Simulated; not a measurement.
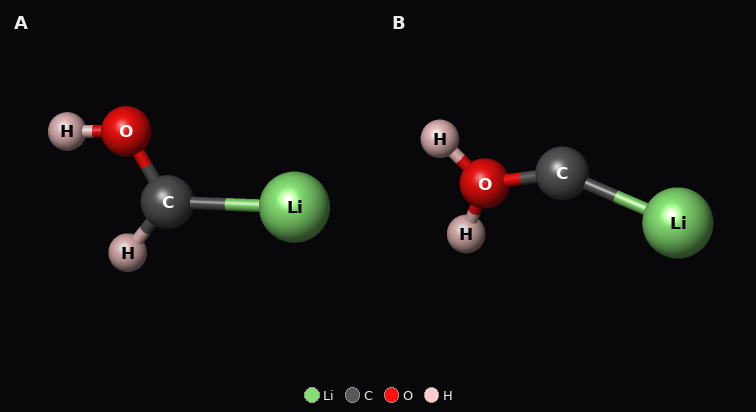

2 stationary structures of one formula. The species has charge +1 and is a spin singlet. Geometries: PBE0-D4/def2-TZVP. Electronic energies: RHF-CCSD(T) (frozen core)/def2-TZVPP, without zero-point energy. No frequency run is at hand to confirm each as a minimum.

> Which is lowest in energy, and by how much?

A is lowest (Cs); B lies 4.131 eV above it (Cs).

Give E(B) − E(A) in eV at these levels too: PBE0-D4/def2-TZVP; r2SCAN-D4/def2-TZVPP; RHF-CCSD(T) (frozen core)/def2-TZVPP; PBE-D4/def2-TZVPP; ωB97M-V/def2-TZVPP; B3LYP-D4/def2-TZVPP; PBE0-D4/def2-TZVPP.

```csv
level,E(B) − E(A) (eV)
PBE0-D4/def2-TZVP,+4.127
r2SCAN-D4/def2-TZVPP,+4.138
RHF-CCSD(T) (frozen core)/def2-TZVPP,+4.131
PBE-D4/def2-TZVPP,+4.081
ωB97M-V/def2-TZVPP,+4.025
B3LYP-D4/def2-TZVPP,+4.049
PBE0-D4/def2-TZVPP,+4.101
```

Time and hardware: 14 timed runs behind this (inputs of 5 atoms) needed 0.65 to 8.5 s of wall time each (median 1.4 s), on 2 threads of Arm Neoverse V2. The hosts were shared, so the times are rough. The program was a development build.
